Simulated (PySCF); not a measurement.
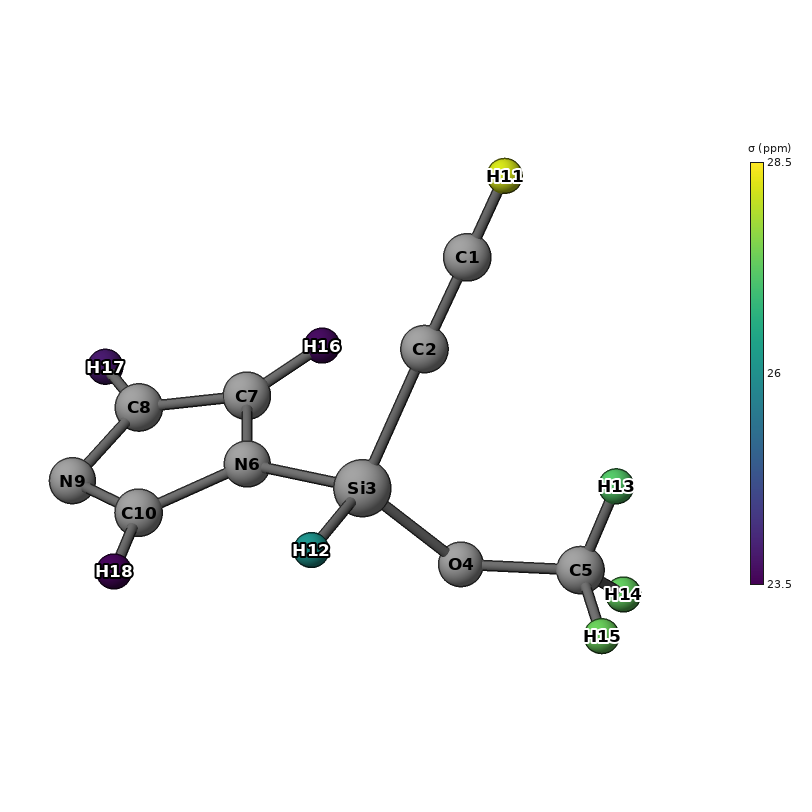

Atoms are coloured by their isotropic NMR shieldings (H only, the others grey). Computed geometry: PBE0-D3(BJ)/def2-SVP optimisation. No frequency run is at hand to confirm it as a minimum. Properties computed with GIAO PBE0/pcSseg-1 NMR shielding, non-relativistic, IEF-PCM acetone (PySCF 2.14.0).

Which H atom is the most shielded (lowest chemical shift)?

H11 (28.16 ppm).

Which H atom is the least shielded (highest chemical shift)?

H18 (23.60 ppm).

How wide is the range of H shifts?

4.56 ppm.

List the isotropic NMR shieldings of the H atoms.

```csv
atom,σ (ppm)
H11,28.16
H12,26.06
H13,27.17
H14,27.30
H15,27.37
H16,23.67
H17,23.86
H18,23.60
```

Cost: the PBE0/pcSseg-1 NMR shielding run behind this (18 atoms in its input) took 72 s of wall time on one thread of Intel Xeon at 2.7 GHz, with a peak memory of 1.2 GiB. The host was shared with other jobs, which can slow a run.
